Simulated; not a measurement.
**BaTiO3 (Barioperovskite, Amm2): zone-centre modes under pressure**

Wanted: Grüneisen parameters and pressure coefficients of the modes of BaTiO3 (Barioperovskite, Amm2).

Calculated with an electronic-structure code; DFT LDA, scalar-relativistic, plane waves, PAW; PAW set soft_1.

## Step 1: Starting point

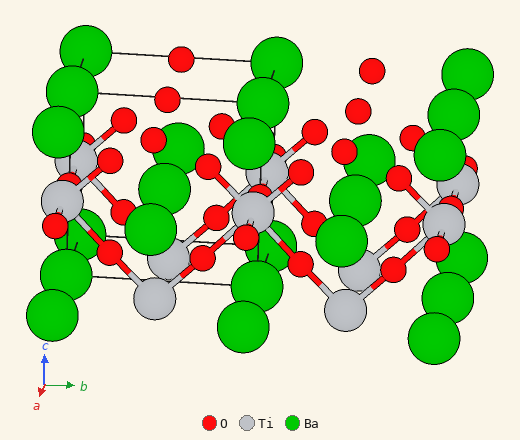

The cell as given, slightly off an axis (oxygen red, titanium light grey, barium green). 2×2×1 cells are drawn. This picture shows the conventional cell, with its axes. Some periodic images of atoms are drawn too.

## Step 2: A rough relaxation first

The start is far from rest, so a relaxation with loose tolerances brings it close first.

input.yaml

```yaml
crystal:
  lattice:
    - [3.9855, 0.0, 0.0]
    - [0.0, 2.8369, 2.84515]
    - [0.0, -2.8369, 2.84515]
  atoms:
    - { symbol: O, position: [0.0, 0.4874, 0.4874] }
    - { symbol: O, position: [0.5, 0.50524, 0.99184] }
    - { symbol: O, position: [0.5, 0.99184, 0.50524] }
    - { symbol: Ti, position: [0.5, 0.5124, 0.5124] }
    - { symbol: Ba, position: [0.0, 0.0, 0.0] }
kpoints:
  mp_grid: { grid: [6, 6, 6] }
hamiltonian:
  xc: lda
  pseudopotentials: { kind: paw, paw: { folder: soft_1 }, xc_functional: pbe }
scf:
  occupations: { method: gaussian, width: 0.1 }
output:
  forces: true
  stress: true
  eigenvalues: true
relax:
  adjacent_minimum: "off"
  f_tol: 0.05
  max_steps: 80
  cell: { stress_tol: 0.5 }
```

Run with:

```console
$ dft run input.yaml --threads 4 --pin off --max-ram 16384MiB --backend cpu --events-out ev --progress --plain --runs-dir out
```

Numbers of over 12 decimals in the logs are rounded to 6 here.

Log:

```text
The last accepted step is kept in <dir> (removed where the run ends without a failure and the disk answers)
Engine: dft, aarch64-unknown-linux-gnu
Pseudopotentials: kind: paw
Pseudopotential: O, paw, valence charge 6, recommended cutoff 420 eV (normal), soft_1/O.paw
Pseudopotential: Ti, paw, valence charge 12, recommended cutoff 420 eV (normal), soft_1/Ti.paw
[...]
cell:  # Å, volume = 61.4738 Å³
    - [3.922116, 6.663291191163512e-18, 0]
    - [4.742965946609388e-18, 2.796575, 2.802291]
    - [-4.742965946609413e-18, -2.796575, 2.802291]
  atoms:
    - { symbol: O, position: [0, 0.493702, 0.493702] }
    - { symbol: O, position: [0.5, 0.493814, 0.988508] }
    - { symbol: O, position: [0.5, 0.988508, 0.493814] }
    - { symbol: Ti, position: [0.5, 0.515646, 0.515646] }
    - { symbol: Ba, position: [0, 0.00521012, 0.00521012] }
[key lines of the parts left out:]
SCF converged after 6 iterations
Free energy (F): -9904.639949 eV
Fermi energy:    11.517328 eV
P = ⅓ Tr σ = -0.1874 GPa (-1.874 kbar)
```

Elapsed: 20 s, on 4 threads of Arm Neoverse V1, shared host; peak memory 0.46 GiB; 78 s of CPU time.

The steps of the relaxation:

```csv
step,energy less that of the first step (eV),largest force component (eV/Å),pressure (GPa),volume (Å³)
1,0.0000,0.3166,-8.62,64.34
2,-0.0979,0.3951,1.17,60.94
3,-0.1055,0.2112,0.60,61.04
4,-0.1100,0.0758,-0.14,61.31
5,-0.1104,0.0763,0.00,61.28
6,-0.1107,0.0678,-0.11,61.36
7,-0.1110,0.0190,0.01,61.47
8*,-0.1032,0.0195,-0.19,61.47
```

Relaxation steps marked * repeat the geometry before them on a plane-wave basis chosen anew for their cell, so energy and pressure can jump there.

The run keeps the 4 symmetry operations that it works with, so distortions that break them were not tested.

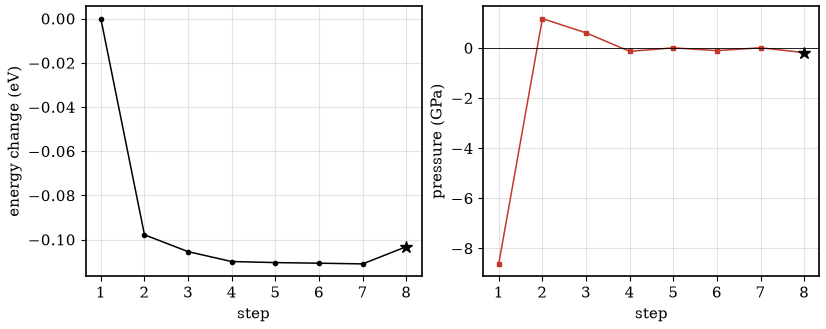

Energy and pressure along the relaxation. Stars mark steps on a basis chosen anew.

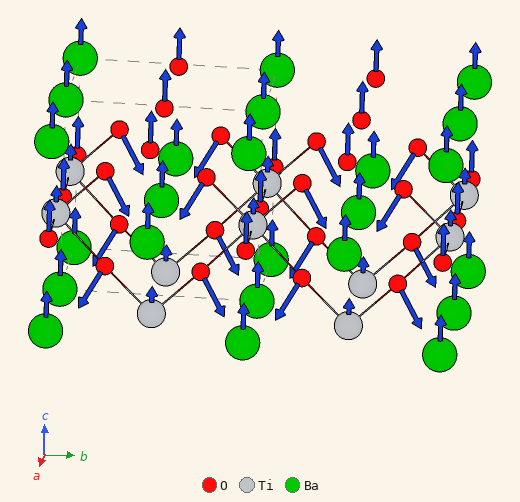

Displacements in the relaxation, exaggerated, measured against the changing cell; the longest in the cell stands for 0.05 Å. 2×2×1 conventional cells are drawn. Some periodic images of atoms are drawn too.

```
conventional cell, symmetrised  before  after  change
                         a (Å)   3.986  3.922  -1.6 %
                         b (Å)   5.674  5.593  -1.4 %
                         c (Å)   5.690  5.605  -1.5 %
              volume (Å³/atom)   12.87  12.29  -4.5 %
```

The atoms that moved most (Å, as changes of fractional coordinates times the final cell):

| atom | dx | dy | dz | length |
| --- | --- | --- | --- | --- |
| O2 | 0.000 | -0.023 | -0.041 | 0.047 |
| O3 | 0.000 | 0.023 | -0.041 | 0.047 |
| O1 | 0.000 | 0.000 | 0.035 | 0.035 |
| Ba5 | 0.000 | 0.000 | 0.029 | 0.029 |
| Ti4 | 0.000 | 0.000 | 0.018 | 0.018 |

Final coordinates:

```xyz
5
Lattice="3.9221 0.0000 0.0000 0.0000 2.7966 2.8023 0.0000 -2.7966 2.8023" Properties=species:S:1:pos:R:3 pbc="T T T"
O     0.0000    0.0000    2.7670
O     1.9611   -1.3834    4.1539
O     1.9611    1.3834    4.1539
Ti    1.9611    0.0000    2.8900
Ba    0.0000    0.0000    0.0292
```

This step gave:

| Quantity | Value |
| --- | --- |
| pressure | -0.1874 GPa |
| gap on the k-mesh | 2.045 eV |
| volume per atom | 12.29 Å³ |

In this step the volume went from 12.87 to 12.29 Å³/atom.

## Step 3: Bringing the structure to rest

The cell and atoms are relaxed, since residual forces and stress would shift the frequencies.

input.yaml

```yaml
crystal:
  lattice:
    - [3.9221160917, 0.0, 0.0]
    - [0.0, 2.7965753228, 2.8022910277]
    - [0.0, -2.7965753228, 2.8022910277]
  atoms:
    - { symbol: O, position: [0.0, 0.4937021723, 0.4937021723] }
    - { symbol: O, position: [0.5, 0.4938144928, 0.9885076548] }
    - { symbol: O, position: [0.5, 0.9885076548, 0.4938144928] }
    - { symbol: Ti, position: [0.5, 0.5156455582, 0.5156455582] }
    - { symbol: Ba, position: [0.0, 0.0052101218, 0.0052101218] }
kpoints:
  mp_grid: { grid: [8, 8, 8] }
hamiltonian:
  xc: lda
  pseudopotentials: { kind: paw, paw: { folder: soft_1 }, xc_functional: pbe }
scf:
  occupations: { method: gaussian, width: 0.02 }
output:
  forces: true
  stress: true
  eigenvalues: true
relax:
  adjacent_minimum: "off"
  f_tol: 0.005
  max_steps: 80
  cell: { stress_tol: 0.05 }
```

Log:

```text
[...]
Crystal: 5 atoms, lattice volume = 61.474 Å³
Basis set: ecut = 420 eV, 1213 PW (Γ)
Bands: 25, of which v1, the nominal top of the filled ones, is band 20 counted from 1 (19 counted from 0)
Symmetry: 4 space group operations
[...]
k-points: 105 of 512 (time reversal used)
[...]
cell:  # Å, volume = 61.3830 Å³
    - [3.924029, 0.0, 0.0]
    - [0.0, 2.794421, 2.798942]
    - [0.0, -2.794421, 2.798942]
  atoms:
    - { symbol: O, position: [0, 0.493343, 0.493343] }
    - { symbol: O, position: [0.5, 0.494508, 0.988937] }
    - { symbol: O, position: [0.5, 0.988937, 0.494508] }
    - { symbol: Ti, position: [0.5, 0.515040, 0.515040] }
    - { symbol: Ba, position: [0, 0.00505343, 0.00505343] }
[key lines of the parts left out:]
SCF converged after 8 iterations
Free energy (F): -9904.640026 eV
Fermi energy:    11.531059 eV
P = ⅓ Tr σ = -0.0196 GPa (-0.196 kbar)
```

Run time: 36 s. Hardware: 4 threads; peak memory 0.52 GiB; 2.3 min of CPU time.

Relaxation path:

```csv
step,energy less that of the first step (eV),largest force component (eV/Å),pressure (GPa),volume (Å³)
1,0.0000,0.0181,-0.19,61.47
2,-0.0003,0.0090,0.02,61.41
3,-0.0004,0.0167,0.04,61.40
4,-0.0004,0.0109,0.00,61.41
5,-0.0004,0.0442,-0.02,61.31
6,-0.0005,0.0020,-0.01,61.38
7*,-0.0001,0.0020,-0.02,61.38
```

Relaxation steps marked * repeat the geometry before them on a plane-wave basis chosen anew for their cell, so energy and pressure can jump there. Relaxation step 5 was tried and not accepted.

Forces are held to the 4 operations that the run works with; a distortion that breaks them can't arise in this run.

| conventional cell, symmetrised | before | after | change |
| --- | --- | --- | --- |
| a (Å) | 3.922 | 3.924 | +0.0 % |
| b (Å) | 5.593 | 5.589 | -0.1 % |
| c (Å) | 5.605 | 5.598 | -0.1 % |
| volume (Å³/atom) | 12.29 | 12.28 | -0.1 % |

Final coordinates:

```xyz
5
Lattice="3.9240 0.0000 0.0000 0.0000 2.7944 2.7989 0.0000 -2.7944 2.7989" Properties=species:S:1:pos:R:3 pbc="T T T"
O     0.0000    0.0000    2.7617
O     1.9620   -1.3816    4.1521
O     1.9620    1.3816    4.1521
Ti    1.9620    0.0000    2.8831
Ba    0.0000    0.0000    0.0283
```

Numbers from this step:

```yaml
pressure: -0.01964 GPa
gap_on_the_k_mesh: 2.031 eV
volume_per_atom: 12.28 Å³
```

In this step the volume went from 12.29 to 12.28 Å³/atom.

## Step 4: Tight relaxation

Phonons need small forces and stress, so the relaxation is finished with tight tolerances on 8×8×8 k points.

input.yaml, the sections that differ from step 3:

```yaml
crystal:
  lattice:
    - [3.9240292155, 0.0, 0.0]
    - [0.0, 2.7944207341, 2.7989419221]
    - [0.0, -2.7944207341, 2.7989419221]
  atoms:
    - { symbol: O, position: [0.0, 0.4933427453, 0.4933427453] }
    - { symbol: O, position: [0.5, 0.4945075415, 0.9889366745] }
    - { symbol: O, position: [0.5, 0.9889366745, 0.4945075415] }
    - { symbol: Ti, position: [0.5, 0.5150396107, 0.5150396107] }
    - { symbol: Ba, position: [0.0, 0.0050534277, 0.0050534277] }
scf:
  occupations: { method: fixed }
relax:
  adjacent_minimum: "off"
  f_tol: 0.001
  max_steps: 60
  cell: { stress_tol: 0.01 }
# kpoints, hamiltonian, output: as in step 3
```

Log:

```text
[...]
Crystal: 5 atoms, lattice volume = 61.383 Å³
Basis set: ecut = 420 eV, 1213 PW (Γ)
Bands: 25, of which v1, the nominal top of the filled ones, is band 20 counted from 1 (19 counted from 0)
Symmetry: 4 space group operations
[...]
k-points: 105 of 512 (time reversal used)
[...]
cell:  # Å, volume = 61.3782 Å³
    - [3.924190, 0, 0]
    - [0, 2.794054, 2.798976]
    - [0, -2.794054, 2.798976]
  atoms:
    - { symbol: O, position: [0, 0.493347, 0.493347] }
    - { symbol: O, position: [0.500000, 0.494483, 0.988917] }
    - { symbol: O, position: [0.500000, 0.988917, 0.494483] }
    - { symbol: Ti, position: [0.500000, 0.515059, 0.515059] }
    - { symbol: Ba, position: [0, 0.00507426, 0.00507426] }
[key lines of the parts left out:]
SCF converged after 5 iterations
Free energy (F): -9904.640022 eV
Fermi energy:    10.516475 eV
P = ⅓ Tr σ = 0.0001 GPa (0.001 kbar)
```

Run time: 30 s. Hardware: 4 threads; peak memory 0.52 GiB.

Little changed from the start: no atom moved by 0.005 Å and no cell edge by 0.1 %.

This step gave:

```yaml
pressure: 7.31e-5 GPa
gap_on_the_k_mesh: 2.032 eV
```

The largest force component left is 0.52 meV/Å and the pressure is 0.000 GPa, within the tolerances set. The cell now holds 12.28 Å³/atom.

(Part 1 of 4 ends here.)

[Logs are printed without paths, hosts, clocks, repeated set-up lines and the standing remarks that a program may print on its own settings, such as how far it seeks lower states.]

[Hosts, paths, dates, database ids (printed as entryN), source tags and the programs' standing remarks are cut or masked in the printed files.]
